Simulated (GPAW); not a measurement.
# Deformation density of ZnSnAs₂

ZnSnAs₂ (space group I4̄2d, No. 122); a = 5.933 Å and c = 11.915 Å. Plotted is the density by PBE in GPAW (a 450 eV cutoff and 5 × 5 × 5 k-points) minus the superposed densities of free spherical atoms, in a plane that holds the shortest As–Zn distance. The cell and the atoms were relaxed with PBE first. Red marks more electrons than in the free atoms, blue fewer; grey discs hide the 0.65 Å about each nucleus in or near the plane.

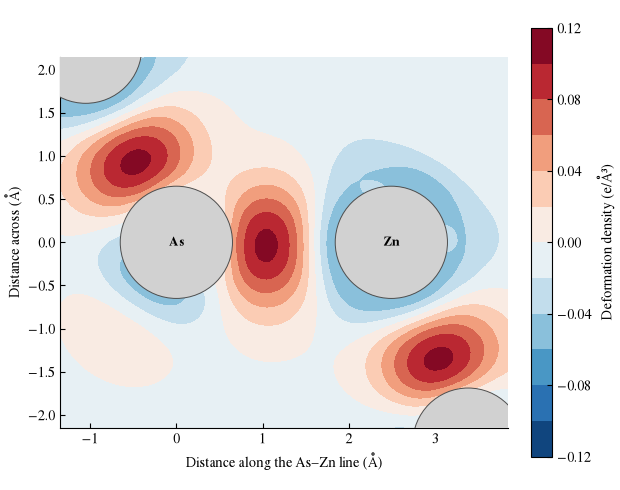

**Does electron density gather or thin out halfway between As and Zn?** It gathers: the map stands at 0.096 e/Å³ there.

**By how much does the density change from one colour step to the next?** By 0.02 e/Å³.

Such a ridge between two nuclei is what a covalent bond looks like: electrons are shared there. Summed over the region nearest to each atom, the charges are As −0.18 e, Zn +0.17 e and Sn +0.20 e (positive: electrons lost). Charges counted in this way are much smaller than oxidation numbers. In the whole cell, more than half an ångström from the nuclei, the deformation density runs from −0.073 to 0.114 e/Å³. Whether ZnSnAs₂ takes this structure at room conditions isn't tested here.

Unless a measurement is named, the values are calculated.

The run (GPAW, SCF and density, PBE, ZnSnAs2, 8 atoms, k-mesh 5×5×5, cutoff 450 eV) took 44 s on 4 MPI ranks of Intel Xeon Platinum 8488C (Sapphire Rapids), shared host.
